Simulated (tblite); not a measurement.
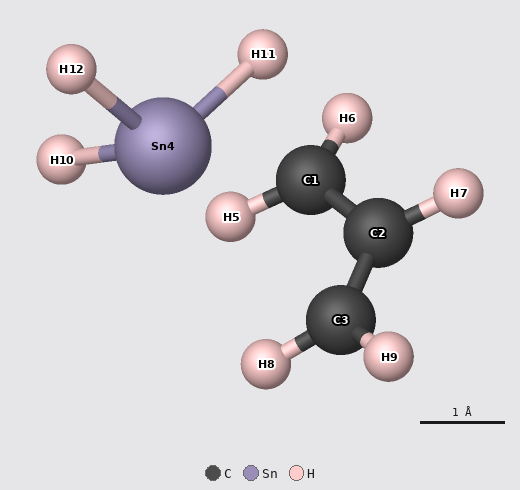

*The structure (ball-and-stick view, seen at a tilt; atoms are numbered from 1 in the order of the input). Sticks mark near contacts.*

Bond lengths as drawn: C–C 1.38 Å, C–H 1.08 to 1.09 Å and H–Sn 1.79 to 1.89 Å.

**C3H8Sn: relaxed scan**

System: C3H8Sn.
Method: GFN2-xTB relaxed scan under a harmonic restraint, gas phase (tblite 0.8.0).

Input file
```
{"job": {"xc": "GFN2-xTB", "basis": "xTB", "coordinate": [["d", [3, 2], 1], ["d", [3, 0], -1]], "kind": "drive"}, "charge": 0, "multiplicity": 1}
C     -1.095064    -0.730868     0.506334
C     -0.749878     0.500794     1.021743
C     -0.488435     1.591850     0.223089
Sn     1.598174    -0.320402    -0.989095
H     -1.365851    -0.826879    -0.544813
H     -1.392515    -1.522309     1.183055
H     -0.503679     0.545973     2.083476
H     -0.837281     1.571539    -0.801204
H     -0.105360     2.535462     0.590789
H      0.621803    -1.244803    -2.170967
H      1.058568    -1.315962     0.520725
H      3.278859    -0.779853    -1.671007
```

The first line tells a small driver script what to run in tblite; the rest is the geometry in Å.

Hardware: 1 CPU thread, shared host.

Launched with:
```bash
OMP_NUM_THREADS=1 python <driver script> task.json out
```

Output
```
point  coordinate     E/eV
  0     -0.232     -339.76447
  1     -0.416     -340.07591
  2     -0.558     -340.29843
  3     -0.695     -340.47301
  4     -0.834     -340.61051
  5     -0.972     -340.70620
  6     -1.112     -340.76445
  7     -1.254     -340.79053
```

Key numbers

- outcome: converged
- wall time: 1.4 s
- peak memory: 0.19 GiB

Hardware used: one thread of Arm Neoverse V1. The machine was shared with other jobs.
